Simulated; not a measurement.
**KZnF3 (001), ZnF2 faces on Cr(100): work function and capacitance**

How does KZnF3 (001), ZnF2 faces on Cr(100) act as a gate dielectric or work-function layer?

Program: an electronic-structure code. Level of theory: plane-wave DFT, PBE-D3(BJ), built-in PAW. Results are calculated unless marked as measured.

## (1) The starting structure

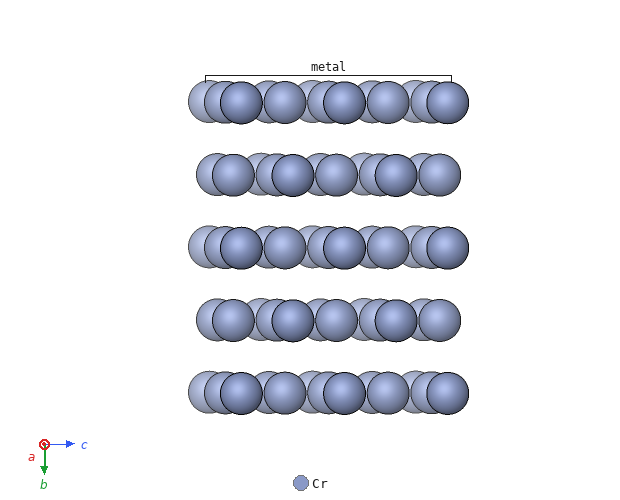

The starting structure, seen from the side, with the c axis across the page (chromium light blue). 2×2×1 cells are drawn. Some periodic images of atoms are drawn too.

The cell holds 10 atoms: 10 Cr. Cell: a = 4.050 Å, b = 4.050 Å, c = 23.786 Å, α = 90.0°, β = 90.0°, γ = 90.0°. Vacuum lies along c.

## (2) The bare metal

The metal alone, strained to the film's lattice, gives the work function from which the change is counted. The dipole correction removes the false field that a one-sided slab makes across the periodic vacuum, so each face gets a flat vacuum level of its own.

The input, input.yaml:

```yaml
crystal:
  lattice:
    - [4.05, 0.0, 0.0]
    - [0.0, 4.05, 0.0]
    - [0.0, 0.0, 23.786080257]
  atoms:
    - { symbol: Cr, position: [0.0, 0.0, 0.3783725567] }
    - { symbol: Cr, position: [0.5, 0.5, 0.3783725567] }
    - { symbol: Cr, position: [0.0, 0.5, 0.4391862783] }
    - { symbol: Cr, position: [0.5, 0.0, 0.4391862783] }
    - { symbol: Cr, position: [0.0, 0.0, 0.5] }
    - { symbol: Cr, position: [0.5, 0.5, 0.5] }
    - { symbol: Cr, position: [0.0, 0.5, 0.5608137217] }
    - { symbol: Cr, position: [0.5, 0.0, 0.5608137217] }
    - { symbol: Cr, position: [0.0, 0.0, 0.6216274433] }
    - { symbol: Cr, position: [0.5, 0.5, 0.6216274433] }
kpoints:
  mp_grid: { grid: [8, 8, 1] }
hamiltonian:
  xc: pbe
  dispersion: d3bj
scf:
  occupations: { method: fermi_dirac, width: 0.1 }
  convergence: { dr2_threshold: 1.0e-09 }
efield:
  axis: 3
  dipole_correction: true
  ramp_position: 0.97
  ramp_width: 0.06
relax:
  f_tol: 0.01
  max_steps: 90
  constraints: [{ sites: [0, 1, 2, 3] }]
output:
  write_potential: true
  write_density: true
  volumetric_format: npy
```

Command:

```sh
$ dft run input.yaml --threads 4 --pin off --max-ram 12288MiB --backend cpu --events-out ev --progress --plain --runs-dir out
```

Numbers of over 12 decimals in the logs are rounded to 6 here.

Output:

```text
Engine: dft, aarch64-unknown-linux-gnu
Pseudopotentials: kind: paw
Pseudopotential: Cr, paw, valence charge 14, recommended cutoff 420 eV (normal), Cr.paw
Functional definition: PBE
  parameter kappa = 0.804
  parameter beta = 0.066725
  exchange = pbe_x(kappa = kappa, mu = beta*pi^2/3)
  correlation = pbe_c(beta = beta)
Crystal: 10 atoms, lattice volume = 390.151 Å³
Basis set: ecut = 420 eV, 7663 PW (Γ), exchange–correlation on 60×60×320 points (8 copies of the dense FFT grid, shifted against one another)
Bands: 84, of which v1, the nominal top of the filled ones, is band 70 counted from 1 (69 counted from 0)
Symmetry: 16 space group operations
k-points: 15 of 64
Non-local potential: Cr, projectors of the file, l = 0: 3, l = 1: 2, l = 2: 3, l = 3: 1
PAW form: soft (Blöchl's): semilocal exchange-correlation on the pseudo side does not see the compensation charge
PAW one-centre angular grid: Cr, 590 points (default); XC on 64 Gauss nodes
Initial density: superposition of atomic densities (neutral atoms: chi_scale 0, normalization atom), corrected by the library's trained network
Initial wavefunctions: pseudopotential atomic-orbital guess
Functional: x = pbe(κ = 0.804, μ = 0.219515), c = pbe(β = 0.066725)
SCF iter   1: F=—  HF=-33772.839465 eV  |F-HF|=—  |Δ(HF+E_count)|=         —  Δρ=1.27e-2  dr2=1.59e0  ethr=1.77e-3  p=0.000 e·Å  D=3.26e-14 V/Å  ΔV_dip=-0.00 eV  dr2_dipole=2.26e-7  V_vac-E_F(+/−)=3.86/3.86 eV  ⟨swp⟩=8.5  Hψ=5218  notcnv=0
efield: sawtooth ramp at fractional position 0.9700 (set: `efield.ramp_position`, or a place that a band, a saddle search or an elastic batch's reference lends), width 0.0600; the density the first Hamiltonian is built on has a dipole p = 0.000 e·Å; the dipole correction subtracts the counter field D = 3.26e-14 V/Å, which shifts the + side's vacuum level by -0.00 eV against the − side's; the planar-averaged density in the ramp window peaks in size at 8.7e-6 e/Å³
preconditioner: auto → LDOS  [metal: Δε(μ)=0.012 eV  Ē_g=2.776 eV  σ=0.100 eV  W_gap=0.03  n_scr=88 (ndim 8)  ℏωp=14.6 eV  f_vac=0.609  D(μ)=17.14/eV (n_scr^D=140)  β→1.0]
SCF iter   2: F=—  HF=-33772.831745 eV  |F-HF|=—  |Δ(HF+E_count)|=   7.72e-3  Δρ=1.13e-2  dr2=5.37e-1  ethr=1.14e-3  p=-0.000 e·Å  D=-3.73e-6 V/Å  ΔV_dip=0.00 eV  dr2_dipole=4.58e-7  V_vac-E_F(+/−)=4.00/4.00 eV  ⟨swp⟩=2.4  Hψ=1717  notcnv=0
SCF iter   3: F=—  HF=-33772.790611 eV  |F-HF|=—  |Δ(HF+E_count)|=   4.11e-2  Δρ=5.22e-3  dr2=1.31e-1  ethr=3.83e-4  p=-0.000 e·Å  D=-1.59e-6 V/Å  ΔV_dip=0.00 eV  dr2_dipole=7.82e-8  V_vac-E_F(+/−)=4.01/4.01 eV  ⟨swp⟩=2.3  Hψ=1980  notcnv=0
SCF iter   4: F=—  HF=-33772.784189 eV  |F-HF|=—  |Δ(HF+E_count)|=   6.42e-3  Δρ=1.02e-3  dr2=9.29e-3  ethr=9.33e-5  p=-0.000 e·Å  D=-6.04e-7 V/Å  ΔV_dip=0.00 eV  dr2_dipole=9.36e-9  V_vac-E_F(+/−)=4.03/4.03 eV  ⟨swp⟩=2.1  Hψ=1701  notcnv=0
SCF iter   5: F=—  HF=-33772.783678 eV  |F-HF|=—  |Δ(HF+E_count)|=   5.11e-4  Δρ=3.02e-4  dr2=8.64e-4  ethr=6.64e-6  p=-0.000 e·Å  D=-5.87e-7 V/Å  ΔV_dip=0.00 eV  dr2_dipole=3.69e-9  V_vac-E_F(+/−)=4.05/4.05 eV  ⟨swp⟩=2.1  Hψ=1702  notcnv=0
SCF iter   6: F=—  HF=-33772.783702 eV  |F-HF|=—  |Δ(HF+E_count)|=   2.31e-5  Δρ=2.63e-4  dr2=4.36e-4  ethr=6.17e-7  p=-0.000 e·Å  D=-2.10e-7 V/Å  ΔV_dip=0.00 eV  dr2_dipole=1.11e-9  V_vac-E_F(+/−)=4.08/4.08 eV  ⟨swp⟩=2.3  Hψ=1837  notcnv=0
SCF iter   7: F=—  HF=-33772.783652 eV  |F-HF|=—  |Δ(HF+E_count)|=   4.92e-5  Δρ=1.15e-4  dr2=7.05e-5  ethr=3.11e-7  p=0.000 e·Å  D=1.38e-7 V/Å  ΔV_dip=-0.00 eV  dr2_dipole=6.43e-10  V_vac-E_F(+/−)=4.09/4.09 eV  ⟨swp⟩=2.0  Hψ=1736  notcnv=0
SCF iter   8: F=—  HF=-33772.783467 eV  |F-HF|=—  |Δ(HF+E_count)|=   1.85e-4  Δρ=4.84e-5  dr2=8.74e-6  ethr=5.03e-8  p=0.000 e·Å  D=1.20e-7 V/Å  ΔV_dip=-0.00 eV  dr2_dipole=1.49e-10  V_vac-E_F(+/−)=4.10/4.10 eV  ⟨swp⟩=2.5  Hψ=1724  notcnv=0
SCF iter   9: F=—  HF=-33772.783757 eV  |F-HF|=—  |Δ(HF+E_count)|=   2.89e-4  Δρ=1.13e-5  dr2=5.10e-7  ethr=6.24e-9  p=0.000 e·Å  D=9.74e-8 V/Å  ΔV_dip=-0.00 eV  dr2_dipole=4.98e-10  V_vac-E_F(+/−)=4.10/4.10 eV  ⟨swp⟩=3.1  Hψ=2428  notcnv=0
SCF iter  10: F=—  HF=-33772.783757 eV  |F-HF|=—  |Δ(HF+E_count)|=   1.34e-7  Δρ=5.62e-6  dr2=1.76e-7  ethr=3.64e-10  p=0.000 e·Å  D=2.55e-8 V/Å  ΔV_dip=-0.00 eV  dr2_dipole=1.13e-10  V_vac-E_F(+/−)=4.10/4.10 eV  ⟨swp⟩=3.1  Hψ=2307  notcnv=0
SCF iter  11: F=—  HF=-33772.783757 eV  |F-HF|=—  |Δ(HF+E_count)|=   2.46e-7  Δρ=1.94e-6  dr2=1.92e-8  ethr=1.26e-10  p=-0.000 e·Å  D=-2.70e-10 V/Å  ΔV_dip=0.00 eV  dr2_dipole=7.26e-14  V_vac-E_F(+/−)=4.10/4.10 eV  ⟨swp⟩=2.5  Hψ=1833  notcnv=0
SCF iter  12: F=—  HF=-33772.783757 eV  |F-HF|=—  |Δ(HF+E_count)|=   1.24e-8  Δρ=9.27e-7  dr2=4.00e-9  ethr=1.37e-11  p=-0.000 e·Å  D=-1.01e-8 V/Å  ΔV_dip=0.00 eV  dr2_dipole=1.76e-12  V_vac-E_F(+/−)=4.10/4.10 eV  ⟨swp⟩=2.9  Hψ=2226  notcnv=0
SCF iter  13: F=-33772.783757 eV  HF=-33772.783757 eV  |F-HF|=1.53e-10  |Δ(HF+E_count)|=   1.89e-9  Δρ=3.33e-7  dr2=6.11e-10  ethr=1.00e-12  p=-0.000 e·Å  D=-4.60e-9 V/Å  ΔV_dip=0.00 eV  dr2_dipole=2.22e-13  V_vac-E_F(+/−)=4.10/4.10 eV  ⟨swp⟩=8.9  Hψ=7430  notcnv=0
SCF 1 converged in 13 iterations: F = -33772.783757 eV  dr2 = 6.11e-10
  greatest PAW one-centre occupation: 1.000 electrons in one spin orbital (limit 2), on the Cr atom at site 7 (counted from 0), in its partial waves of l = 0
relax step   1: F+E_penalty+E_count = -33772.78375691 eV  Δ(F+E_penalty+E_count) = +0.000e0 eV  max|allowed force component| = 1.486e0 eV/Å  Δτ_max = 0.0000 Å  (13 SCF iters, accepted)
Initial density: handed on by an earlier stage of this run
Initial wavefunctions: those handed on with the density
SCF iter   1: F=—  HF=-33773.537041 eV  |F-HF|=—  |Δ(HF+E_count)|=         —  Δρ=3.95e-2  dr2=2.18e1  ethr=3.10e-3  p=-0.000 e·Å  D=-3.58e-7 V/Å  ΔV_dip=0.00 eV  dr2_dipole=4.41e0  V_vac-E_F(+/−)=4.06/4.06 eV  ⟨swp⟩=4.3  Hψ=3204  notcnv=0
efield: sawtooth ramp at fractional position 0.9700 (set: `efield.ramp_position`, or a place that a band, a saddle search or an elastic batch's reference lends), width 0.0600; the density the first Hamiltonian is built on has a dipole p = -0.000 e·Å; the dipole correction subtracts the counter field D = -3.58e-7 V/Å, which shifts the + side's vacuum level by +0.00 eV against the − side's; the planar-averaged density in the ramp window peaks in size at 5.3e-6 e/Å³
preconditioner: auto → LDOS  [metal: Δε(μ)=0.003 eV  Ē_g=2.933 eV  σ=0.100 eV  W_gap=0.01  n_scr=88 (ndim 8)  ℏωp=14.6 eV  f_vac=0.616  D(μ)=17.76/eV (n_scr^D=156)  β→1.0]
[...]
relax step   3: F+E_penalty+E_count = -33773.18074007 eV  Δ(F+E_penalty+E_count) = -7.940e-2 eV  max|allowed force component| = 3.214e-1 eV/Å  Δτ_max = 0.0875 Å  (13 SCF iters, accepted)
[...]
relax step   4: F+E_penalty+E_count = -33773.18451129 eV  Δ(F+E_penalty+E_count) = -3.771e-3 eV  max|allowed force component| = 1.426e-1 eV/Å  Δτ_max = 0.0327 Å  (13 SCF iters, accepted)
[...]
relax step   5: F+E_penalty+E_count = -33773.18912008 eV  Δ(F+E_penalty+E_count) = -4.609e-3 eV  max|allowed force component| = 1.377e-2 eV/Å  Δτ_max = 0.0242 Å  (13 SCF iters, accepted)
SCF iter   1: F=—  HF=-33773.189243 eV  |F-HF|=—  |Δ(HF+E_count)|=         —  Δρ=7.42e-4  dr2=1.04e-2  ethr=7.04e-5  p=0.008 e·Å  D=3.55e-3 V/Å  ΔV_dip=-0.08 eV  dr2_dipole=2.44e-3  V_vac-E_F(+/−)=4.04/4.13 eV  ⟨swp⟩=1.1  Hψ=1577  notcnv=0
efield: sawtooth ramp at fractional position 0.9700 (set: `efield.ramp_position`, or a place that a band, a saddle search or an elastic batch's reference lends), width 0.0600; the density the first Hamiltonian is built on has a dipole p = 0.008 e·Å; the dipole correction subtracts the counter field D = 3.55e-3 V/Å, which shifts the + side's vacuum level by -0.08 eV against the − side's; the planar-averaged density in the ramp window peaks in size at 4.9e-6 e/Å³
preconditioner: auto → LDOS  [metal: Δε(μ)=0.009 eV  Ē_g=2.941 eV  σ=0.100 eV  W_gap=0.02  n_scr=88 (ndim 8)  ℏωp=14.6 eV  f_vac=0.619  D(μ)=16.71/eV (n_scr^D=140)  β→1.0]
SCF iter   2: F=—  HF=-33773.189127 eV  |F-HF|=—  |Δ(HF+E_count)|=   1.16e-4  Δρ=4.10e-4  dr2=9.59e-4  ethr=7.40e-6  p=0.007 e·Å  D=3.48e-3 V/Å  ΔV_dip=-0.08 eV  dr2_dipole=5.27e-5  V_vac-E_F(+/−)=4.04/4.13 eV  ⟨swp⟩=1.0  Hψ=1455  notcnv=0
SCF iter   3: F=—  HF=-33773.189172 eV  |F-HF|=—  |Δ(HF+E_count)|=   4.56e-5  Δρ=6.14e-4  dr2=1.79e-3  ethr=6.85e-7  p=0.007 e·Å  D=3.47e-3 V/Å  ΔV_dip=-0.08 eV  dr2_dipole=5.43e-6  V_vac-E_F(+/−)=4.05/4.13 eV  ⟨swp⟩=2.2  Hψ=1857  notcnv=0
SCF iter   4: F=—  HF=-33773.189105 eV  |F-HF|=—  |Δ(HF+E_count)|=   6.69e-5  Δρ=1.47e-4  dr2=1.08e-4  ethr=6.85e-7  p=0.008 e·Å  D=3.49e-3 V/Å  ΔV_dip=-0.08 eV  dr2_dipole=2.99e-6  V_vac-E_F(+/−)=4.04/4.13 eV  ⟨swp⟩=2.0  Hψ=1657  notcnv=0
SCF iter   5: F=—  HF=-33773.189086 eV  |F-HF|=—  |Δ(HF+E_count)|=   1.91e-5  Δρ=1.16e-5  dr2=8.15e-7  ethr=7.69e-8  p=0.008 e·Å  D=3.50e-3 V/Å  ΔV_dip=-0.08 eV  dr2_dipole=1.87e-7  V_vac-E_F(+/−)=4.04/4.13 eV  ⟨swp⟩=2.2  Hψ=1769  notcnv=0
SCF iter   6: F=—  HF=-33773.189162 eV  |F-HF|=—  |Δ(HF+E_count)|=   7.58e-5  Δρ=7.83e-6  dr2=3.45e-7  ethr=5.82e-10  p=0.008 e·Å  D=3.51e-3 V/Å  ΔV_dip=-0.08 eV  dr2_dipole=6.77e-9  V_vac-E_F(+/−)=4.04/4.13 eV  ⟨swp⟩=3.0  Hψ=2359  notcnv=0
SCF iter   7: F=—  HF=-33773.189162 eV  |F-HF|=—  |Δ(HF+E_count)|=   2.10e-7  Δρ=2.63e-6  dr2=4.36e-8  ethr=2.47e-10  p=0.008 e·Å  D=3.52e-3 V/Å  ΔV_dip=-0.08 eV  dr2_dipole=6.48e-10  V_vac-E_F(+/−)=4.04/4.13 eV  ⟨swp⟩=1.7  Hψ=1477  notcnv=0
SCF iter   8: F=—  HF=-33773.189162 eV  |F-HF|=—  |Δ(HF+E_count)|=   4.18e-8  Δρ=1.32e-6  dr2=9.46e-9  ethr=3.11e-11  p=0.008 e·Å  D=3.53e-3 V/Å  ΔV_dip=-0.08 eV  dr2_dipole=7.02e-10  V_vac-E_F(+/−)=4.04/4.13 eV  ⟨swp⟩=3.1  Hψ=2559  notcnv=0
SCF iter   9: F=—  HF=-33773.189162 eV  |F-HF|=—  |Δ(HF+E_count)|=   1.39e-9  Δρ=4.82e-7  dr2=1.20e-9  ethr=6.76e-12  p=0.008 e·Å  D=3.53e-3 V/Å  ΔV_dip=-0.08 eV  dr2_dipole=3.61e-11  V_vac-E_F(+/−)=4.04/4.13 eV  ⟨swp⟩=3.0  Hψ=2160  notcnv=0
SCF iter  10: F=-33773.189162 eV  HF=-33773.189162 eV  |F-HF|=1.31e-10  |Δ(HF+E_count)|=   1.20e-9  Δρ=1.50e-7  dr2=2.43e-10  ethr=1.00e-12  p=0.008 e·Å  D=3.54e-3 V/Å  ΔV_dip=-0.08 eV  dr2_dipole=9.56e-11  V_vac-E_F(+/−)=4.04/4.13 eV  ⟨swp⟩=8.6  Hψ=7183  notcnv=0
SCF 6 converged in 10 iterations: F = -33773.189162 eV  dr2 = 2.43e-10
relax step   6: F+E_penalty+E_count = -33773.18916224 eV  Δ(F+E_penalty+E_count) = -4.215e-5 eV  max|allowed force component| = 6.756e-4 eV/Å  Δτ_max = 0.0024 Å  (10 SCF iters, accepted)
NSCF: frozen V_eff on 15 k-points
the band table was solved once a step of the walk had ended and its energy, with any forces and stress, was formed, with the checks that follow a solve (5531 applications of the Hamiltonian). They found nothing against the state; the energy, forces and stress were not computed again (output.eigenvalues in the input reference)
WARN: The output density's exchange-correlation potential varies sharply where the density is thin. Do not read a vacuum level from v_tot or v_xc, or from such a field of the output density. On a cell that repeats whose density bears no net charge and no dipole along the vacuum's axis use v_es (v_loc + v_h of the components); under efield.dipole_correction with no amplitude use v_es + v_field, which holds any externa [...]
SCF converged after 10 iterations
Free energy (F): -33773.189162 eV
Harris-Foulkes:  -33773.189162 eV  (|F-HF|=1.31e-10)
Internal energy: -33772.654555 eV  (E = F + TS)
E sigma→0 (E₀):  -33772.921859 eV
Entropy (-TS):   -0.534607 eV (-53.461 meV/atom)
Fermi energy:    3.003901 eV
Dipole field:    D = 0.003546 V/Å  (p = 0.007646 e·Å, saw-weighted, corrected)
Work function:   Φ+ = 4.0435 eV   Φ− = 4.1278 eV
Levels:          The Fermi level and band energies are counted from a zero that moves with the ramp; work functions are not
--- Per-component energies (eV) ---
  E_band       = -3714.942690
  E_kinetic    = 3426.010088
  E_local      = -228535.778465  (includes V_loc(G=0)·N_el)
  E_nonlocal   = 796.691450
  E_hartree    = 112388.858412
  E_xc         = -1391.134187
  E_vxc        = -1774.008006  (∫ρ·V_xc dr)
  E_paw        = -11955.824564  (= ΣΔE_a)
  E_vpaw       = -2405.618478  (= ΣTr[D̂ρ^β])
  E_aug_tail   = 0.003538  (compensation charges beyond the density's cutoff)
  E_efield     = 0.000014  (sawtooth field / dipole correction)
  E_vefield    = 0.041868  (∫n·V_field dr)
  E_ewald      = 91501.885077
  E_disp       = -3.365918  (pairwise vdW)
  E_smearing   = -0.534607  (= −TS)
  E_closure    = 0.000000  (closes the sum)
  Σ components = -33773.189162   (vs F -33773.189162, Δ=0.00e0)
--- Forces (eV/Å), atoms counted from 1 ---
  atom   1  Cr    -0.00000000     0.00000000     1.06452975
  atom   2  Cr    -0.00000000     0.00000000     1.06452975
  atom   3  Cr     0.00000000    -0.00000000    -1.06352742
  atom   4  Cr     0.00000000     0.00000000    -1.06352742
  atom   5  Cr     0.00000000     0.00000000    -0.00022256
  atom   6  Cr     0.00000000     0.00000000    -0.00022256
  atom   7  Cr    -0.00000000     0.00000000    -0.00011196
  atom   8  Cr    -0.00000000     0.00000000    -0.00011196
  atom   9  Cr     0.00000000     0.00000000    -0.00067564
  atom  10  Cr    -0.00000000     0.00000000    -0.00067564
  max |Σ_I F_I| component: 1.57e-5 eV/Å
--- Band table (eV; the first three rows and the last of 15) ---
  k-point 0: bands = [... 66 lower, 2.7991, 2.8010, 2.8407, 2.9399, 2.9399, 3.1068, 3.8941, 3.9153, ... 10 higher]
  k-point 1: bands = [... 66 lower, 2.6051, 2.7874, 2.8514, 2.9399, 3.3253, 3.3385, 3.5983, 3.7513, ... 10 higher]
  k-point 2: bands = [... 66 lower, 2.6246, 2.8007, 2.8228, 3.1536, 3.2851, 3.3607, 3.4299, 3.4574, ... 10 higher]
  k-point 14: bands = [... 66 lower, 2.7670, 2.7670, 2.9298, 2.9298, 3.3069, 3.3069, 3.6547, 3.6547, ... 10 higher]
--- Relaxed structure (6 steps of the walk, 6 accepted, 0 SCFs on fresh bases) ---
  F+E_penalty+E_count = -33773.18916224 eV   max|allowed force component| = 6.756e-4 eV/Å
  atoms:
    - { symbol: Cr, position: [0.0, 0.0, 0.378373] }
    - { symbol: Cr, position: [0.5, 0.5, 0.378373] }
    - { symbol: Cr, position: [0.0, 0.5, 0.4391862783] }
    - { symbol: Cr, position: [0.5, 0.0, 0.4391862783] }
    - { symbol: Cr, position: [0, 0, 0.496161] }
    - { symbol: Cr, position: [0.5, 0.5, 0.496161] }
    - { symbol: Cr, position: [0, 0.5, 0.558560] }
    - { symbol: Cr, position: [0.5, 0, 0.558560] }
    - { symbol: Cr, position: [0, 0, 0.610004] }
    - { symbol: Cr, position: [0.5, 0.5, 0.610004] }
```

It took 94 s on 4 threads of Arm Neoverse V1, shared host; peak memory 1.1 GiB.

This run has no spin polarisation, although Cr can carry a moment.

The steps of the relaxation:

| step | energy less that of the first step (eV) | largest force component (eV/Å) |
| --- | --- | --- |
| 1 | 0.0000 | 1.4857 |
| 2 | -0.3176 | 0.7780 |
| 3 | -0.3970 | 0.3214 |
| 4 | -0.4008 | 0.1426 |
| 5 | -0.4054 | 0.0138 |
| 6 | -0.4054 | 0.0007 |

The run keeps the 16 symmetry operations that it works with, so distortions that break them were not tested.

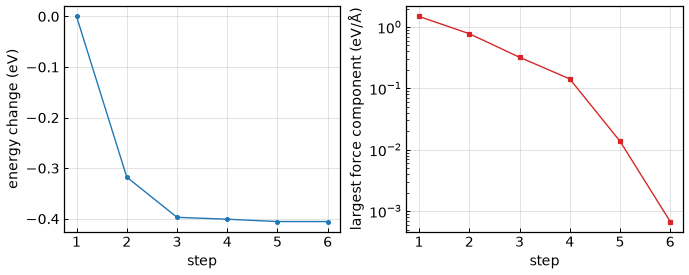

Energy and largest force along the relaxation.

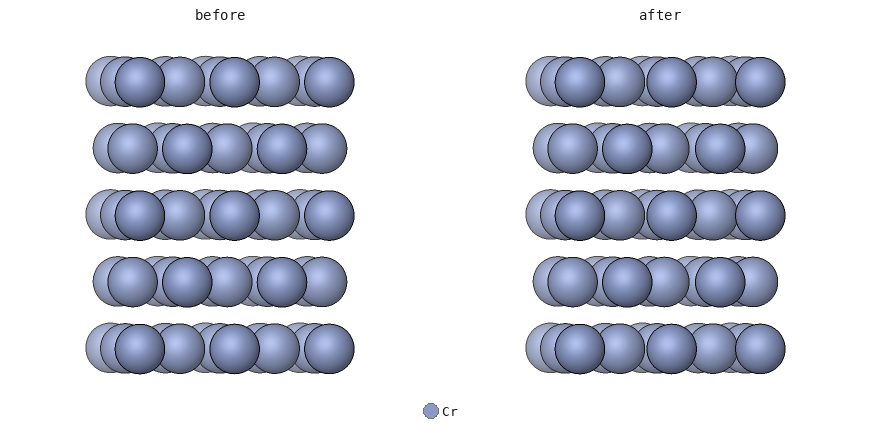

The structure before and after the relaxation, drawn at the same scale.

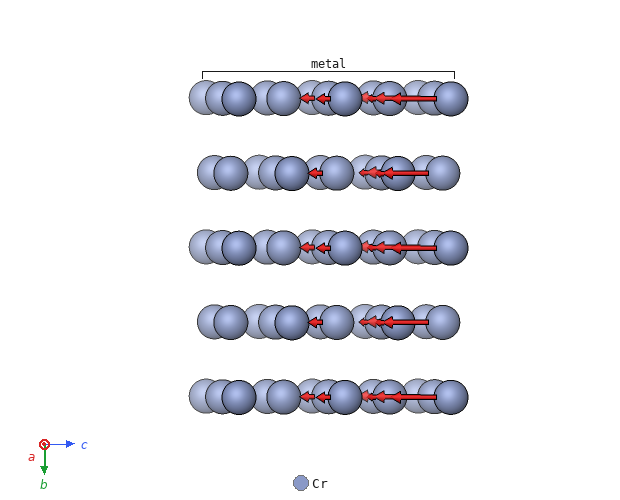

Displacements in the relaxation, exaggerated; the longest in the cell stands for 0.28 Å. 2×2×1 cells are drawn. Some periodic images of atoms are drawn too.

The atoms that moved most (Å):

| atom | dx | dy | dz | length |
| --- | --- | --- | --- | --- |
| Cr9 | 0.000 | 0.000 | -0.276 | 0.276 |
| Cr10 | 0.000 | 0.000 | -0.276 | 0.276 |
| Cr5 | 0.000 | 0.000 | -0.091 | 0.091 |
| Cr6 | 0.000 | 0.000 | -0.091 | 0.091 |
| Cr7 | 0.000 | 0.000 | -0.054 | 0.054 |
| Cr8 | 0.000 | 0.000 | -0.054 | 0.054 |

The relaxed structure:

```cif
data_structure
_symmetry_space_group_name_H-M 'P 1'
_symmetry_Int_Tables_number 1
_cell_length_a 4.0500
_cell_length_b 4.0500
_cell_length_c 23.7861
_cell_angle_alpha 90.000
_cell_angle_beta 90.000
_cell_angle_gamma 90.000
_cell_volume 390.15
loop_
_atom_site_label
_atom_site_type_symbol
_atom_site_fract_x
_atom_site_fract_y
_atom_site_fract_z
_atom_site_occupancy
Cr1 Cr 0.00000 0.00000 0.37837 1
Cr2 Cr 0.50000 0.50000 0.37837 1
Cr3 Cr 0.00000 0.50000 0.43919 1
Cr4 Cr 0.50000 0.00000 0.43919 1
Cr5 Cr 0.00000 0.00000 0.49616 1
Cr6 Cr 0.50000 0.50000 0.49616 1
Cr7 Cr 0.00000 0.50000 0.55856 1
Cr8 Cr 0.50000 0.00000 0.55856 1
Cr9 Cr 0.00000 0.00000 0.61000 1
Cr10 Cr 0.50000 0.50000 0.61000 1
```

Numbers from this step:

* energy at zero smearing: -33772.9219 eV
* work function, upper face: 4.043 eV
* work function, lower face: 4.128 eV
* dipole along the normal: 0.007646 e·Å
* step between the vacuum levels: -0.08432 eV

(Part 1 of 5 ends here.)

[Logs are printed without paths, hosts, clocks, repeated set-up lines and the standing remarks that a program may print on its own settings, such as how far it seeks lower states.]

[Hosts, paths, dates, database ids (printed as entryN), source tags and the programs' standing remarks are cut or masked in the printed files.]

[Maps of the electrostatic potential energy from the program leave out the sawtooth potential of an applied field or a dipole correction, so their vacuum need not be flat; planar profiles and work functions include it.]
